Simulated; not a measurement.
# Nudged elastic band, with input and output: CH$_{8}$GaNSi

CH$_{8}$GaNSi, computed with RKS CAM-B3LYP-D4/def2-SVP.

It belongs to a series of runs on one base structure; here: band between the two ends. Figures and captions count atoms from 1; the log counts them from 0 in places.

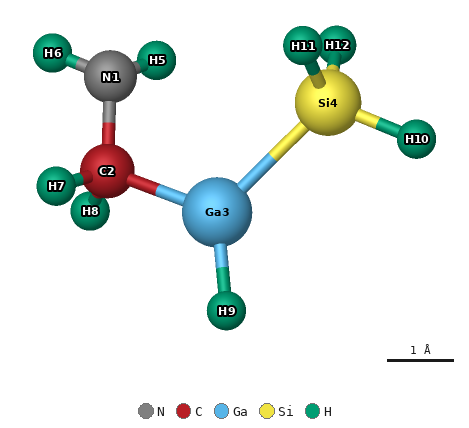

Fig. 1: The starting structure (ball-and-stick view, seen at a tilt; atoms are numbered from 1 in the order of the input). Sticks mark near contacts. Bond lengths as drawn: C–Ga 1.98 Å, C–H 1.11 Å, C–N 1.46 Å, Ga–H 1.57 Å, Ga–Si 2.41 Å, H–N 1.02 Å and H–Si 1.49 Å.

**Input**
```yaml
crystal:
  periodic: [false, false, false]
  atoms:
    - { symbol: "N", position_ang: [-0.440516, 1.547249, -0.687153] }
    - { symbol: C, position_ang: [-0.596408, 1.265924, 0.734899] }
    - { symbol: Ga, position_ang: [0.099556, -0.535525, 1.165439] }
    - { symbol: Si, position_ang: [0.903541, -1.826382, -0.707079] }
    - { symbol: H, position_ang: [-1.028576, 0.936596, -1.250467] }
    - { symbol: H, position_ang: [-0.712402, 2.501965, -0.917746] }
    - { symbol: H, position_ang: [0.047206, 1.954167, 1.312965] }
    - { symbol: H, position_ang: [-1.61639, 1.414587, 1.150021] }
    - { symbol: H, position_ang: [0.155468, -1.021314, 2.660511] }
    - { symbol: H, position_ang: [1.082831, -3.277555, -0.408482] }
    - { symbol: H, position_ang: [2.222313, -1.292122, -1.157988] }
    - { symbol: H, position_ang: [-0.039624, -1.722589, -1.860919] }
basis:
  gaussian: { orbitals: def2-SVP }
hamiltonian:
  xc: cam_b3lyp
  dispersion: d4
neb:
  order_check: false
  images: 7
  f_tol: 0.05
  max_iterations: 41
  initial_path: idpp
  final_atoms:
    - { symbol: "N", position_ang: [-0.55493691, 1.50568592, -0.70511579] }
    - { symbol: C, position_ang: [-0.6083548, 1.26102509, 0.7310617] }
    - { symbol: Ga, position_ang: [0.03463353, -0.56204877, 1.15213219] }
    - { symbol: Si, position_ang: [0.77547395, -1.8819305, -0.72433345] }
    - { symbol: H, position_ang: [0.40603065, 1.52864142, -1.03974264] }
    - { symbol: H, position_ang: [-0.96776129, 2.40389088, -0.95328083] }
    - { symbol: H, position_ang: [-0.11708957, 2.02462966, 1.37088248] }
    - { symbol: H, position_ang: [-1.6648793, 1.25566007, 1.0579599] }
    - { symbol: H, position_ang: [-0.0160527, -1.09056441, 2.63295306] }
    - { symbol: H, position_ang: [1.55501949, -3.09519846, -0.33854363] }
    - { symbol: H, position_ang: [1.63917386, -1.06705696, -1.63180476] }
    - { symbol: H, position_ang: [-0.40425791, -2.33773295, -1.51816723] }
```

Run on 2 threads of Arm Neoverse V1, 24 GiB of memory available, shared host.

Launched with:
```bash
dft run input.yaml --threads 2 --pin off --max-ram 3072MiB --backend cpu --events-out ev --progress --plain --runs-dir out
```

**The program's output**
```
Engine: dft, aarch64-unknown-linux-gnu
Functional definition: CAM-B3LYP
  parameter alpha = 0.19
  parameter beta = 0.46
  parameter omega = 0.33/bohr
  parameter ac = 0.81
  exchange = (1 - alpha - beta)*b88_x + beta*b88_x_sr(omega) + alpha*exact_x + beta*exact_x_lr(omega)
  correlation = (1 - ac)*vwn5_c + ac*lyp_c
1276 factors; integrals over basis functions are off by at most 3.4e-4 eV
427 factors; integrals over basis functions are off by at most 7.5e-7 eV
mean field evaluation 1: about -62897.7226 eV, gradient 5.0e1 eV
mean field evaluation 2: about -62896.7852 eV, gradient 5.5e1 eV
mean field evaluation 4: about -62902.8992 eV, gradient 1.1e0 eV
mean field evaluation 8: about -62902.9136 eV, gradient 1.8e-2 eV
mean field -62902.91359889 eV, -2311.6394376331 hartree, gradient 8.5e-5 eV, S^2 0.000000; 0 other end points of the search recorded, 0 dependent functions left out
the calculation of the forces begins
reference -62902.91373969 eV, -2311.6394428075 hartree; 33, 33 occupied and 85, 85 virtual orbitals, 1276 factors
1276 factors; integrals over basis functions are off by at most 7.6e-4 eV
427 factors; integrals over basis functions are off by at most 7.2e-7 eV
mean field evaluation 16: about -62897.7231 eV, gradient 5.0e1 eV
mean field -62902.91384885 eV, -2311.6394468187 hartree, gradient 7.7e-5 eV, S^2 0.000000; 0 other end points of the search recorded, 0 dependent functions left out
[... from here on the field's lines of each further geometry are left out, up to the last ...]
NEB iter   1: max|band force component| = 1.024e0 eV/Å  barrier→ = 0.2756 eV  barrier← = 0.2757 eV  Δτ_max = 0.0748 Å  (237 SCF iters)
NEB iter   2: max|band force component| = 3.372e-1 eV/Å  barrier→ = 0.2057 eV  barrier← = 0.2057 eV  CI = image 4  Δτ_max = 0.0700 Å  (200 SCF iters)
NEB iter   3: max|band force component| = 2.330e-1 eV/Å  barrier→ = 0.1928 eV  barrier← = 0.1928 eV  CI = image 4  Δτ_max = 0.0441 Å  (200 SCF iters)
NEB iter   4: max|band force component| = 1.526e-1 eV/Å  barrier→ = 0.1907 eV  barrier← = 0.1907 eV  CI = image 4  Δτ_max = 0.0285 Å  (197 SCF iters)
NEB iter   5: max|band force component| = 5.456e-2 eV/Å  barrier→ = 0.1892 eV  barrier← = 0.1892 eV  CI = image 4  Δτ_max = 0.0097 Å  (199 SCF iters)
the calculation of the forces begins
reference -62902.91175180 eV, -2311.6393697537 hartree; 33, 33 occupied and 85, 85 virtual orbitals, 1276 factors
1276 factors; integrals over basis functions are off by at most 4.0e-4 eV
427 factors; integrals over basis functions are off by at most 7.0e-7 eV
mean field -62902.72816644 eV, -2311.6326231162 hartree, gradient 1.9e-5 eV, S^2 0.000000; 1 other end points of the search recorded, 0 dependent functions left out
the calculation of the forces begins
reference -62902.72830637 eV, -2311.6326282583 hartree; 33, 33 occupied and 85, 85 virtual orbitals, 1276 factors
NEB iter   6: max|band force component| = 1.718e-2 eV/Å  barrier→ = 0.1890 eV  barrier← = 0.1891 eV  CI = image 4  Δτ_max = 0.0000 Å  (366 SCF iters)
```

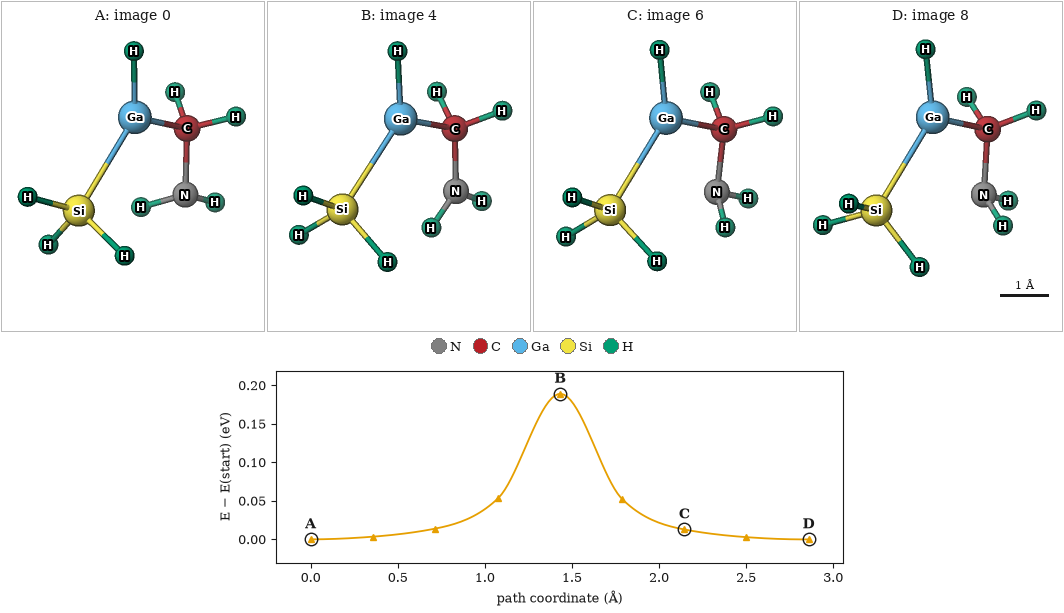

Fig. 2: Images of the last band (counted from 0; ball-and-stick, seen at a tilt) above the energy along the path; the line is a cubic interpolation that uses the forces. The highest image is number 4, 0.189 eV above the start and 0.189 eV above the end (the climbing image); start and end have the same energy. The path is 2.86 Å long. The band converged in 6 iterations.

```
Total energy: -62902.94461325 eV, -2311.6405773897 hartree
Atom 0 at    -0.287112     1.772630    -0.583822 Å, force    -0.000562     0.006976    -0.002678 eV/Å
Atom 1 at    -0.394715     1.359901     0.778903 Å, force     0.002236    -0.008503    -0.001630 eV/Å
Atom 2 at    -0.024871    -0.549950     1.102478 Å, force    -0.001836     0.010725    -0.005682 eV/Å
Atom 3 at     0.534105    -1.990089    -0.756773 Å, force     0.001038    -0.003357    -0.002277 eV/Å
Atom 4 at    -0.034800     1.135642    -1.320998 Å, force    -0.000034    -0.000836     0.003606 eV/Å
Atom 5 at    -0.465544     2.727087    -0.855332 Å, force    -0.001330     0.000722     0.003113 eV/Å
Atom 6 at     0.292942     1.903315     1.465152 Å, force    -0.000090    -0.001106     0.000604 eV/Å
Atom 7 at    -1.404854     1.527156     1.216129 Å, force     0.000767    -0.000558     0.000398 eV/Å
Atom 8 at    -0.111526    -1.073506     2.581133 Å, force     0.000130    -0.003004     0.000978 eV/Å
Atom 9 at     0.784251    -3.409439    -0.377166 Å, force    -0.000642     0.000312     0.006820 eV/Å
Atom 10 at     1.757066    -1.481798    -1.449514 Å, force    -0.000448    -0.000556    -0.001876 eV/Å
Atom 11 at    -0.567942    -1.975948    -1.766189 Å, force     0.000771    -0.000816    -0.001378 eV/Å
Dipole moment:    -0.035576     0.170768    -0.015548 e Å
this run last wrote the band of iteration 6 to [file]
```

**The last band as extended XYZ (Å, eV, eV/Å)**
```
12
Properties=species:S:1:pos:R:3:forces:R:3 image=0 energy=-62903.13352
N    -0.4405    1.5472   -0.6872   -0.0078   0.0024   0.0012
C    -0.5964    1.2659    0.7349   -0.0045  -0.0065   0.0004
Ga    0.0996   -0.5355    1.1654    0.0066  -0.0020  -0.0029
Si    0.9035   -1.8264   -0.7071    0.0014  -0.0016   0.0055
H    -1.0286    0.9366   -1.2505   -0.0015  -0.0017  -0.0013
H    -0.7124    2.5020   -0.9177    0.0030   0.0021  -0.0009
H     0.0472    1.9542    1.3130    0.0049   0.0040   0.0036
H    -1.6164    1.4146    1.1500    0.0009   0.0031  -0.0044
H     0.1555   -1.0213    2.6605   -0.0019  -0.0027   0.0005
H     1.0828   -3.2776   -0.4085   -0.0006   0.0049  -0.0007
H     2.2223   -1.2921   -1.1580   -0.0004  -0.0016  -0.0005
H    -0.0396   -1.7226   -1.8609   -0.0001  -0.0004  -0.0005
12
Properties=species:S:1:pos:R:3:forces:R:3 image=1 energy=-62903.13001
N    -0.2976    1.6275   -0.6544   -0.0060  -0.0063   0.0077
C    -0.5526    1.2892    0.7407    0.0007  -0.0006  -0.0022
Ga    0.0769   -0.5416    1.1496   -0.0037   0.0020   0.0025
Si    0.8100   -1.8849   -0.7158   -0.0005  -0.0007  -0.0041
H    -0.8455    1.0415   -1.2809   -0.0095   0.0014  -0.0022
H    -0.5547    2.5913   -0.8635    0.0035  -0.0021  -0.0044
H     0.0505    1.9484    1.3915    0.0031  -0.0025  -0.0051
H    -1.5996    1.4285    1.0879    0.0037   0.0031   0.0018
H     0.0908   -1.0426    2.6409    0.0030  -0.0021   0.0015
H     1.0334   -3.3197   -0.3740   -0.0039  -0.0004   0.0007
H     2.0812   -1.3503   -1.2850    0.0039   0.0018   0.0064
H    -0.2156   -1.8424   -1.8030    0.0058   0.0063  -0.0026
12
Properties=species:S:1:pos:R:3:forces:R:3 image=2 energy=-62903.11948
N    -0.1635    1.7224   -0.6123   -0.0123  -0.0140   0.0104
C    -0.4900    1.3208    0.7495    0.0035   0.0022  -0.0159
Ga    0.0560   -0.5421    1.1252   -0.0010   0.0045   0.0074
Si    0.7104   -1.9413   -0.7301    0.0067  -0.0030  -0.0089
H    -0.6002    1.1077   -1.2959   -0.0361   0.0058   0.0009
H    -0.4962    2.6632   -0.8194    0.0314   0.0019   0.0036
H     0.0776    1.9444    1.4643   -0.0069  -0.0043  -0.0061
H    -1.5550    1.4465    1.0470   -0.0013   0.0032  -0.0059
H     0.0096   -1.0583    2.6100    0.0094  -0.0057   0.0042
H     0.9741   -3.3595   -0.3519   -0.0046   0.0003   0.0035
H     1.9340   -1.4092   -1.3977    0.0038  -0.0006   0.0063
H    -0.3798   -1.9495   -1.7547    0.0073   0.0096   0.0005
12
Properties=species:S:1:pos:R:3:forces:R:3 image=3 energy=-62903.08038
N    -0.1084    1.7993   -0.5785    0.1838   0.0212   0.0265
C    -0.4168    1.3517    0.7656    0.0202   0.0110  -0.0165
Ga    0.0152   -0.5443    1.1065    0.0212   0.0085   0.0050
Si    0.6093   -1.9742   -0.7474    0.0128  -0.0053  -0.0091
H    -0.2945    1.1135   -1.3026   -0.1822  -0.0086   0.0134
H    -0.5603    2.6729   -0.8361   -0.0139  -0.0264   0.0242
H     0.1828    1.9228    1.5003   -0.0399   0.0003   0.0300
H    -1.4708    1.4921    1.0988   -0.0102   0.0037  -0.0827
H    -0.0843   -1.0681    2.5848    0.0048  -0.0059   0.0008
H     0.8843   -3.3871   -0.3604   -0.0045  -0.0004   0.0057
H     1.8182   -1.4431   -1.4438    0.0042  -0.0068  -0.0042
H    -0.4979   -1.9905   -1.7532    0.0039   0.0088   0.0070
12
Properties=species:S:1:pos:R:3:forces:R:3 image=4 energy=-62902.94447
N    -0.2871    1.7726   -0.5838   -0.0006   0.0070  -0.0027
C    -0.3947    1.3599    0.7789    0.0022  -0.0085  -0.0016
Ga   -0.0249   -0.5500    1.1025   -0.0018   0.0107  -0.0057
Si    0.5341   -1.9901   -0.7568    0.0010  -0.0034  -0.0023
H    -0.0348    1.1356   -1.3210    0.0000  -0.0008   0.0036
H    -0.4655    2.7271   -0.8553   -0.0013   0.0007   0.0031
H     0.2929    1.9033    1.4652   -0.0001  -0.0011   0.0006
H    -1.4049    1.5272    1.2161    0.0008  -0.0006   0.0004
H    -0.1115   -1.0735    2.5811    0.0001  -0.0030   0.0010
H     0.7843   -3.4094   -0.3772   -0.0006   0.0003   0.0068
H     1.7571   -1.4818   -1.4495   -0.0004  -0.0006  -0.0019
H    -0.5679   -1.9759   -1.7662    0.0008  -0.0008  -0.0014
12
Properties=species:S:1:pos:R:3:forces:R:3 image=5 energy=-62903.08141
N    -0.4545    1.7197   -0.6303   -0.1819  -0.0621  -0.0285
C    -0.3686    1.3616    0.7719   -0.0186   0.0027  -0.0221
Ga   -0.0628   -0.5617    1.0959   -0.0235  -0.0016  -0.0013
Si    0.4597   -2.0061   -0.7680   -0.0067  -0.0091  -0.0120
H     0.1914    1.2206   -1.2326    0.1609   0.0695   0.0653
H    -0.3617    2.7163   -0.8091    0.0200  -0.0196   0.0301
H     0.3967    1.9053    1.3717    0.0309   0.0126  -0.0796
H    -1.3271    1.5882    1.2776    0.0269   0.0156   0.0410
H    -0.1385   -1.0800    2.5777   -0.0025  -0.0074   0.0001
H     0.6830   -3.4301   -0.3884    0.0034   0.0013   0.0064
H     1.6983   -1.5240   -1.4544   -0.0089   0.0063   0.0051
H    -0.6386   -1.9648   -1.7781   -0.0001  -0.0081  -0.0045
12
Properties=species:S:1:pos:R:3:forces:R:3 image=6 energy=-62903.12068
N    -0.3663    1.6724   -0.6451    0.0141  -0.0092   0.0140
C    -0.2884    1.3633    0.7765    0.0001   0.0017  -0.0141
Ga   -0.1052   -0.5781    1.1042   -0.0028   0.0043   0.0062
Si    0.3532   -2.0168   -0.7791   -0.0024  -0.0036  -0.0097
H     0.4559    1.3383   -1.1433    0.0269   0.0200   0.0093
H    -0.4141    2.6767   -0.8120   -0.0274  -0.0116  -0.0051
H     0.5041    1.8999    1.3442    0.0013   0.0029  -0.0060
H    -1.2340    1.6547    1.2695    0.0090  -0.0003  -0.0039
H    -0.2318   -1.1110    2.5784   -0.0073  -0.0090   0.0022
H     0.5916   -3.4409   -0.4062    0.0034   0.0019   0.0042
H     1.5781   -1.5316   -1.4879   -0.0103   0.0057  -0.0022
H    -0.7660   -1.9818   -1.7651   -0.0046  -0.0028   0.0050
12
Properties=species:S:1:pos:R:3:forces:R:3 image=7 energy=-62903.13064
N    -0.1997    1.6416   -0.6449    0.0054  -0.0037   0.0083
C    -0.2192    1.3602    0.7855    0.0008  -0.0004  -0.0011
Ga   -0.1303   -0.5875    1.1231    0.0013   0.0028   0.0030
Si    0.2398   -2.0050   -0.7938    0.0017   0.0002  -0.0035
H     0.6893    1.3717   -1.0608    0.0072   0.0047   0.0001
H    -0.3176    2.6355   -0.8371   -0.0007  -0.0029  -0.0046
H     0.5390    1.8990    1.3944   -0.0047   0.0008   0.0001
H    -1.1926    1.6740    1.2050   -0.0003  -0.0029  -0.0052
H    -0.3168   -1.1314    2.5875   -0.0023  -0.0029   0.0009
H     0.5299   -3.4263   -0.4459    0.0034   0.0011   0.0017
H     1.4032   -1.4951   -1.5824   -0.0067   0.0036  -0.0044
H    -0.9480   -1.9917   -1.6964   -0.0051  -0.0003   0.0047
12
Properties=species:S:1:pos:R:3:forces:R:3 image=8 energy=-62903.13356
N    -0.0467    1.6401   -0.6212    0.0013   0.0063  -0.0029
C    -0.2648    1.3436    0.7895   -0.0041   0.0001  -0.0045
Ga   -0.2046   -0.6079    1.1091   -0.0075  -0.0026   0.0075
Si    0.2485   -1.9820   -0.8192    0.0070  -0.0052  -0.0155
H     0.9003    1.3996   -0.9064    0.0018  -0.0027  -0.0018
H    -0.1654    2.6319   -0.8239   -0.0025  -0.0037  -0.0001
H     0.3816    1.8943    1.5055    0.0036   0.0000   0.0063
H    -1.2975    1.6292    1.0636    0.0006   0.0012   0.0000
H    -0.5049   -1.1786    2.5440    0.0021   0.0009   0.0033
H     0.6174   -3.3893   -0.4842   -0.0028   0.0121  -0.0026
H     1.3695   -1.4067   -1.6229   -0.0092  -0.0074   0.0043
H    -0.9564   -2.0293   -1.6999    0.0097   0.0010   0.0060
```

**Summary**

- outcome: converged
- highest image above the start: 0.189 eV
- highest image above the end: 0.189 eV
- wall time: 3.5 min (CPU time 6.8 min)
- peak memory: 0.36 GiB

**Remarks**

Whether the highest image is a saddle point, and of what order, was not checked.
